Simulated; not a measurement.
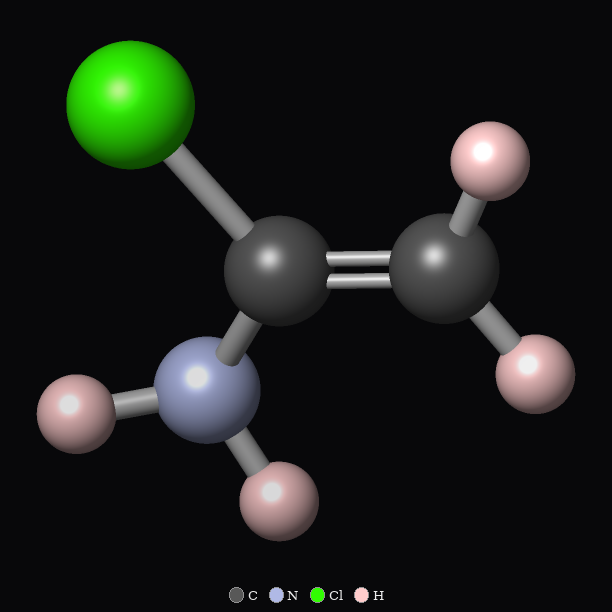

Starting geometry of the run.

Input:

```yaml
crystal:
  periodic: [false, false, false]
  atoms:
    - {symbol: C, position_ang: [0.107685, 1.181057, -0.243841]}
    - {symbol: C, position_ang: [-0.223415, -0.106370, -0.265036]}
    - {symbol: N, position_ang: [0.398625, -1.142497, 0.396624]}
    - {symbol: Cl, position_ang: [-1.517578, -0.666456, -1.273448]}
    - {symbol: H, position_ang: [-0.392337, 1.894896, -0.878668]}
    - {symbol: H, position_ang: [0.904068, 1.525910, 0.404217]}
    - {symbol: H, position_ang: [-0.208881, -1.896794, 0.673939]}
    - {symbol: H, position_ang: [1.023934, -0.846745, 1.130413]}
basis:
  gaussian: {orbitals: def2-SVP}
hamiltonian: {xc: {name: revPBE}, dispersion: d3bjatm}
md: {timestep: 0.5 fs, n_steps: 30, ensemble: nvt_nose_hoover, temperature: 300, initial_velocities: maxwell_boltzmann, seed: 900}
```

It was started with:

```sh
dft run in.yaml --threads 2 --pin off --events-out ev --progress --plain --max-ram 4352MiB
```

What the program printed (its end):

```
mean field -16141.22151695 eV, -593.1789498349 hartree, gradient 1.8e-5 eV, S^2 0.000000; 1 other end points of the search recorded, 0 dependent functions left out
the calculation of the forces begins
reference -16141.22155181 eV, -593.1789511162 hartree; 20, 20 occupied and 60, 60 virtual orbitals, 915 factors
md step    30: t =    15.00 fs  T =   164.0 K  F+E_penalty+E_count = -16141.62507868 eV  E_kin = 0.127195 eV  conserved = -16141.49824645 eV  (29 SCF iters)
Total energy: -16141.62511354 eV, -593.1937817363 hartree
Atom 0 at     0.154093     1.237352    -0.234799 Å, force    -0.592146    -0.610370    -0.189686 eV/Å
Atom 1 at    -0.166667    -0.097585    -0.285617 Å, force    -0.295040     0.086539     0.518541 eV/Å
Atom 2 at     0.441162    -1.149759     0.440836 Å, force    -0.552249    -0.490494     0.309348 eV/Å
Atom 3 at    -1.564324    -0.683511    -1.293103 Å, force     0.958941     0.359819     0.356120 eV/Å
Atom 4 at    -0.397075     1.981818    -0.853564 Å, force     0.253999    -0.434667     0.338485 eV/Å
Atom 5 at     0.891596     1.601468     0.508240 Å, force    -0.005101    -0.171742    -0.339827 eV/Å
Atom 6 at    -0.080810    -2.058178     0.478863 Å, force     0.300376     1.033167    -0.333340 eV/Å
Atom 7 at     0.736801    -0.922605     1.410746 Å, force    -0.068780     0.227748    -0.659641 eV/Å
Dipole moment:     0.075728    -0.159645     0.433266 e Å
```

Self-consistency was reached.

The run behind this (8 atoms in its input) took 35 s (wall time) on 2 threads of Arm Neoverse V1. The host was shared, so the time is rough. The program was a development build.
